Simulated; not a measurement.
A series of calculations on Si2H4Cl2

## 1. Relaxation

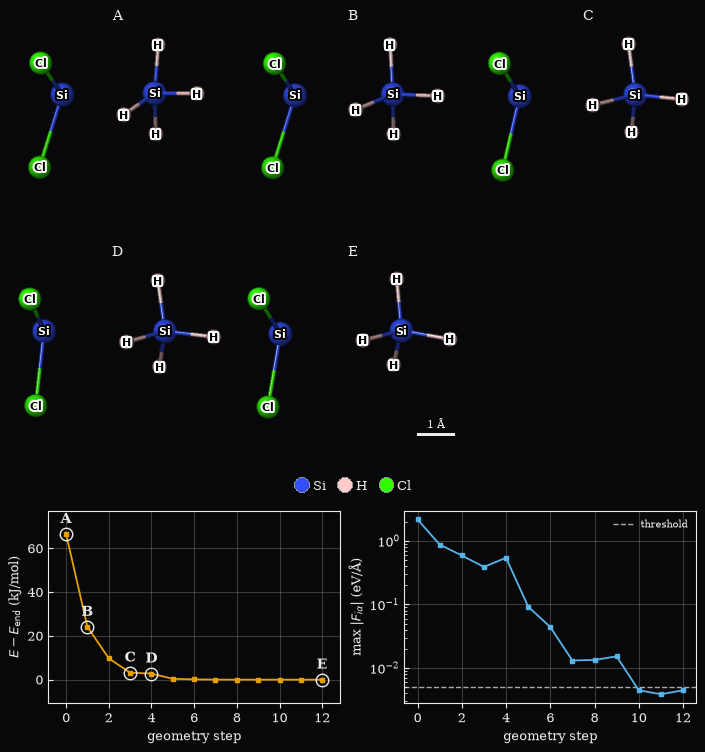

Frames of a relaxation of Si₂H₄Cl₂ (started from a transition state, displaced along its imaginary mode), marked on the history of the run. Style: ball-and-stick. Shown at a tilt.

All numbers below come from RKS PBE0-D4/def2-TZVP.

Input
```yaml
crystal:
  periodic: [false, false, false]
  atoms:
    - {symbol: Si, position_ang: [-0.322218, 1.459968, -0.220272]}
    - {symbol: Si, position_ang: [0.412466, -0.947722, -0.385769]}
    - {symbol: H, position_ang: [-0.146824, -0.276799, 0.741293]}
    - {symbol: Cl, position_ang: [-2.300672, 1.492930, 0.450710]}
    - {symbol: Cl, position_ang: [0.745854, 2.335078, 1.473968]}
    - {symbol: H, position_ang: [-0.830951, -1.330414, -1.097247]}
    - {symbol: H, position_ang: [1.503925, -0.698625, -1.405020]}
    - {symbol: H, position_ang: [0.938420, -2.034315, 0.442337]}
basis:
  gaussian: {orbitals: def2-TZVP}
hamiltonian: {xc: pbe0, dispersion: d4}
relax: {f_tol: 0.005, max_steps: 200}
```

Run as
```bash
dft run in.yaml --threads 4 --pin off --events-out ev --progress --plain --max-ram 9574MiB
```

Question: Describe the path.

Answer: The largest move after the best rigid fit is that of H8, 0.62 Å. By element the largest moves are H 0.62 Å, Cl 0.49 Å, Si 0.47 Å. Near-neighbour distances that change, for instance: Si1–Si2 2.523 → 3.307 Å, Si1–H3 1.993 → 2.459 Å, Si1–Cl5 2.186 → 2.083 Å, Si2–H3 1.426 → 1.498 Å. Bond angles that change, for instance: H3–Si2–H7 137.5° → 108.4°, H3–Si2–H8 92.5° → 108.0°, H3–Si2–H6 99.9° → 108.4°. After 12 geometry steps the energy has fallen by 66.5 kJ/mol. The largest force component goes from 2.2 to 0.0044 eV/Å. From step 0 to 1: H8 moves most (0.18 Å), energy −42.4 kJ/mol. From step 1 to 3: Si and H atoms move most (0.29 Å), energy −20.9 kJ/mol. From step 3 to 4: Si1 moves most (0.20 Å), energy −0.41 kJ/mol. From step 4 to 12: Cl5 moves most (0.17 Å), energy −2.78 kJ/mol.

## 2. Relaxation

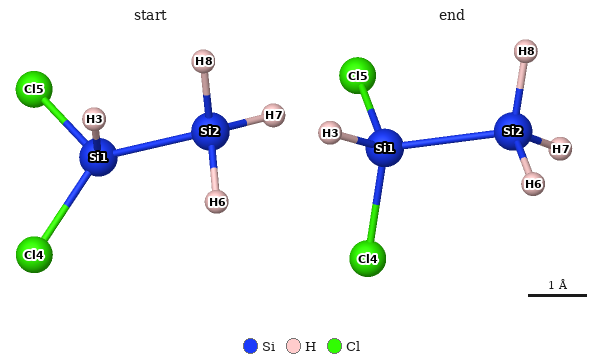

The structure of Si2H4Cl2 (started from a transition state, displaced along its imaginary mode) before (left) and after (right) a relaxation, at one scale.

Style: ball-and-stick. Shown at a tilt.

Theory: RKS PBE0-D4/def2-TZVP. (force threshold 0.005 eV/Å; at most 200 steps)

Describe what moved and what it gained.

Answer. The largest move after the best rigid fit is that of H3, 1.22 Å. By element the largest moves are H 1.22 Å, Cl 0.84 Å, Si 0.60 Å. Near-neighbour distances that change, for instance: Si1–Si2 2.271 → 2.335 Å, Si1–Cl4 2.113 → 2.053 Å, Si1–Cl5 1.996 → 2.053 Å, Si1–H3 1.424 → 1.481 Å. Bond angles that change, for instance: Si2–Si1–H3 63.0° → 115.1°, Si2–Si1–Cl5 129.2° → 109.1°, Si2–Si1–Cl4 120.5° → 109.1°. After 13 geometry steps the energy has fallen by 42.3 kcal/mol. The largest force component goes from 2 to 0.0049 eV/Å.

## 3. Reaction

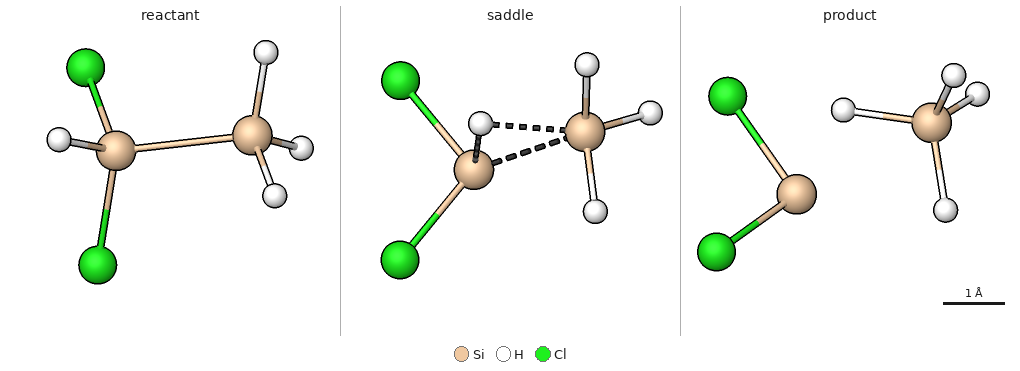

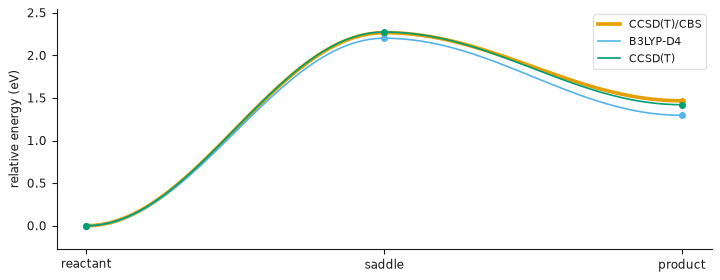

A reaction step of Si2H4Cl2, with its energy diagram. Style: ball-and-stick. Shown at a tilt. Dashed sticks mark bonds that form or break.

Stationary points at PBE0-D4/def2-TZVP, single-point energies with CCSD(T)/CBS, B3LYP-D4, CCSD(T) (def2-TZVPP where no basis is named). The energies are electronic, without zero-point or thermal terms, and both ends are the minima reached downhill from the saddle, with any fragments still in contact. CCSD(T)/CBS stands for a frozen-core estimate: MP2 correlation extrapolated from def2-TZVPP and def2-QZVPP, CCSD(T) minus MP2 from the smaller set.

> Describe the step and its energetics.

Counted by bonded pieces, the reactant holds Si₂H₄Cl₂ and the product holds SiCl₂ + SiH₄. From the reactant over the saddle to the product, a bond forms: H–Si (3.25 → 1.74 → 1.50 Å). Bonds break: Si–Si (2.34 → 2.36 → 3.31 Å), H–Si (1.48 → 1.70 → 2.46 Å). The saddle has one imaginary mode, 437i cm⁻¹. With CCSD(T)/CBS the barrier is 2.27 eV from the reactant and 0.80 eV from the product, and the product lies 1.47 eV above the reactant. By Pauling bond orders of the changing bonds the saddle lies closer to the reactant, the lower end, against what Hammond's postulate suggests.

```
      level  barrier from the reactant (eV)  barrier from the product (eV)  the product less the reactant (eV)
CCSD(T)/CBS                            2.27                           0.80                                1.47
   B3LYP-D4                            2.20                           0.90                                1.30
    CCSD(T)                            2.27                           0.85                                1.42
```

Against CCSD(T)/CBS, CCSD(T) comes closest on the barrier from the reactant (+0.01 eV) and B3LYP-D4 misses most (−0.07 eV).

Wall time of the runs with 8 atoms in the input, where recorded: B3LYP-D4/def2-TZVPP (3 runs), 2.9 to 4.1 s each; PBE0-D4/def2-TZVP (2 runs), 37 to 42 s each; CCSD(T)/def2-TZVPP (3 runs), 65 to 72 s each; PBE0-D4/def2-TZVP vibrational analysis (3 runs), 97 s to 1.7 min each. They ran on 4 threads of Arm Neoverse V1. This isn't a like-for-like benchmark. The hosts were shared with other jobs. The program was a development build.
